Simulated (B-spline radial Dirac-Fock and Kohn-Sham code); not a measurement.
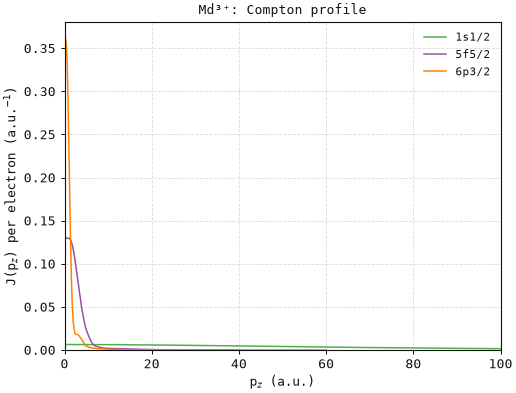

Figure. Compton profiles of the subshells 1s1/2, 5f5/2 and 6p3/2, per electron. Species: the ion Md³⁺ in the configuration [Rn] 5f11 7s1, which is not the ground configuration. Method: the impulse approximation on Dirac–Fock orbitals (average of configuration) (computed with a B-spline radial atomic code). Open shells are averaged over j.

1s1/2: J(0) = 0.00635, half width 64 a.u., ⟨p⟩ = 135 a.u.; 5f5/2: J(0) = 0.130, half width 3.5 a.u., ⟨p⟩ = 5.22 a.u.; 6p3/2: J(0) = 0.363, half width 1.2 a.u., ⟨p⟩ = 2.36 a.u. Of these the tallest at pz = 0 is 6p3/2.
